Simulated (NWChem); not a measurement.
# Energy and gradient calculation, with input and output: C2H4NOSi

- system: C2H4NOSi, multiplicity 2
- method: HF/3-21G, UHF (NWChem 7.3.0)

The geometry comes from this level: PBE0-D4/def2-TZVP.

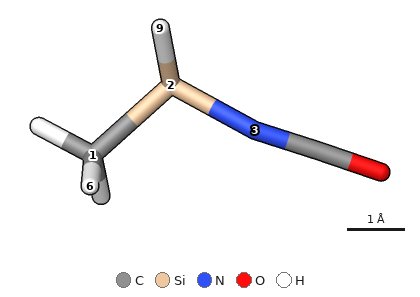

Fig. 1: The input geometry (stick view, seen at a tilt; atoms are numbered from 1 in the order of the input).

The input
```python
from ase.io import read
from ase.calculators.nwchem import NWChem

mol = read('sp.xyz')

calc = NWChem(
    label='sp',
    theory='scf',
    memory='2200 mb',
    basis='3-21G',
    basispar='spherical bse',
    scf={'nopen': '1', 'uhf': None, 'thresh': '1e-08', 'maxiter': '80'},
)
mol.calc = calc

forces = mol.get_forces()
print(f"energy = {mol.get_potential_energy():.6f} eV")
print("forces (eV/A):")
for s, f in zip(mol.symbols, forces):
    print(f"{s:2s} {f[0]:10.5f} {f[1]:10.5f} {f[2]:10.5f}")
```

File sp.xyz
```
9

C     -0.230800     0.936500     1.233300
Si    -0.019100     0.717300    -0.606900
N      0.147000    -0.951200    -0.966600
C     -0.027700    -2.022300    -1.465700
O     -0.174100    -3.081100    -1.930900
H      0.625000     0.510600     1.765400
H     -1.138100     0.442600     1.585600
H     -0.298200     1.998600     1.479400
H      1.204500     1.402700    -1.110500
```

File sp.nwi
```
title "sp"

permanent_dir sp

scratch_dir sp

start sp

geometry units angstrom nocenter noautosym noautoz
  C  -2.3080000000000001e-01 9.3650000000000000e-01 1.2333000000000001e+00
  Si -1.9099999999999999e-02 7.1730000000000005e-01 -6.0690000000000000e-01
  N  1.4699999999999999e-01 -9.5120000000000005e-01 -9.6660000000000001e-01
  C  -2.7699999999999999e-02 -2.0223000000000000e+00 -1.4657000000000000e+00
  O  -1.7410000000000000e-01 -3.0811000000000002e+00 -1.9309000000000001e+00
  H  6.2500000000000000e-01 5.1060000000000005e-01 1.7654000000000001e+00
  H  -1.1380999999999999e+00 4.4259999999999999e-01 1.5855999999999999e+00
  H  -2.9820000000000002e-01 1.9985999999999999e+00 1.4794000000000000e+00
  H  1.2044999999999999e+00 1.4027000000000001e+00 -1.1105000000000000e+00
end

memory 2200 mb

basis spherical bse noprint
   * library 3-21G
end

scf
  nopen 1
  uhf
  thresh 1e-08
  maxiter 80
end

task scf gradient
```

Launch command:
```bash
export ASE_NWCHEM_COMMAND="nwchem PREFIX.nwi > PREFIX.nwo"
python run.py
```

The program's output
```
energy = -13432.682464 eV
forces (eV/A):
C    -0.12120    0.24240    0.99085
Si    0.31110    0.62925   -0.54173
N    -0.55644   -2.31883   -1.25506
C     0.50640    1.83998    1.06171
O    -0.06695   -0.46635   -0.21566
H    -0.25685    0.11894   -0.07060
H     0.23901    0.13503   -0.02144
H     0.00776   -0.26518    0.03651
H    -0.06284    0.08474    0.01553
```

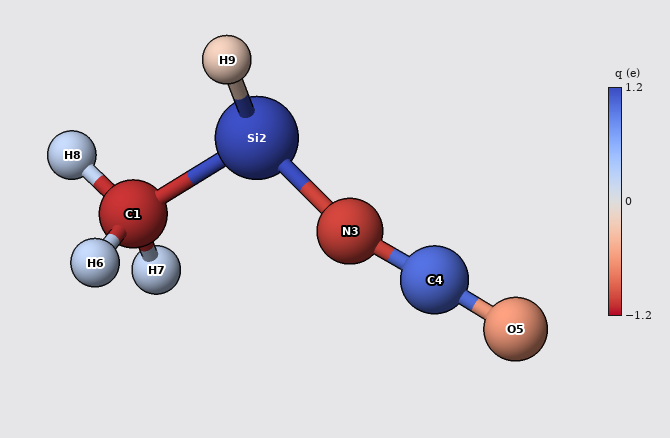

Fig. 2: Mulliken charges, as the colour of each atom (ball-and-stick view, seen at a tilt; atoms are numbered from 1 in the order of the input). By element: C −1.08 to +1.01, Si +1.19, N −1.02, O −0.59 and H −0.21 to +0.24 e.

Summary

```csv
quantity,value
outcome,converged
total energy,−493.641980 hartree
basis functions,57
largest force,2.695 eV/Å
⟨S²⟩,0.754
dipole moment,2.94 D
hardware,"1 thread of Intel Xeon (Sapphire Rapids), 16 GiB of memory available, shared host"
wall time,5.1 s
peak memory,0.098 GiB
```
